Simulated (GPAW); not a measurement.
# Band structures of MgCl₂ and MgI₂

MgCl₂ and MgI₂ in single layers of one structure, both computed with LDA in GPAW. They differ in one element alone, Cl and I, which stand in one column of the periodic table. Each panel has its zero at its own valence-band top.

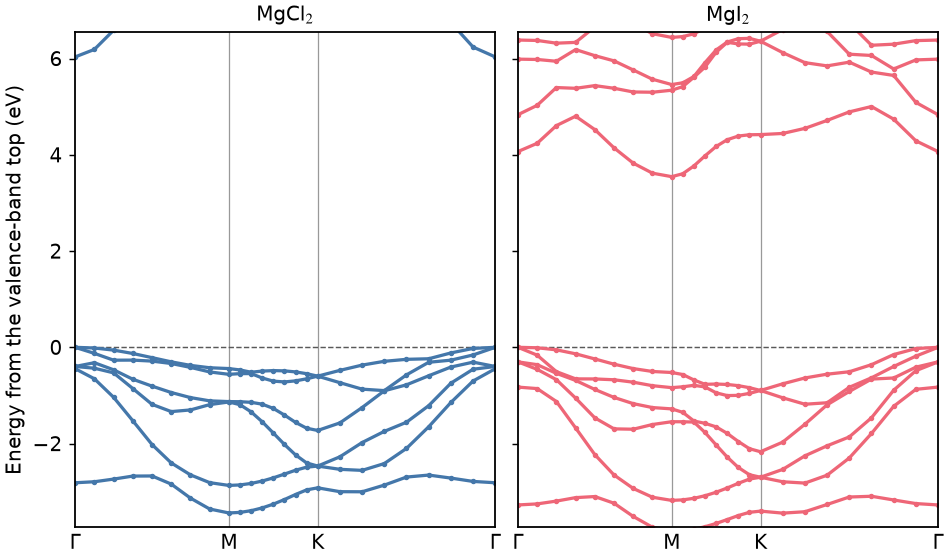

| compound | a (Å) | gap on the path (eV) | kind | valence top | conduction bottom |
| --- | --- | --- | --- | --- | --- |
| MgCl₂ | 3.56 | 6.03 | direct | Γ | Γ |
| MgI₂ | 4.07 | 3.55 | indirect | Γ | M |

From MgCl₂ to MgI₂ the gap falls, from 6.03 to 3.55 eV. MgCl₂ is direct and MgI₂ is indirect. Spin–orbit coupling is left out, which matters most for the heaviest of them.

Wall times in the study that this comes from, which may hold more runs than are used here (GPAW, LDA, 3 atoms, cutoff 450 eV), on shared hosts:

| run | formula | k-mesh | hardware | wall time |
| --- | --- | --- | --- | --- |
| SCF | MgCl2 | 12×12×1 | 4 MPI ranks of Arm Neoverse V1 | 10 s |
| bands | MgCl2 | – | 4 MPI ranks of Arm Neoverse V1 | 13 s |
| SCF | MgI2 | 9×9×1 | 8 MPI ranks of Arm Neoverse V1 | 15 s |
| bands | MgI2 | – | 8 MPI ranks of Arm Neoverse V1 | 19 s |

Each time is that of one step. Some steps read the files of earlier runs, which need not all be listed here.
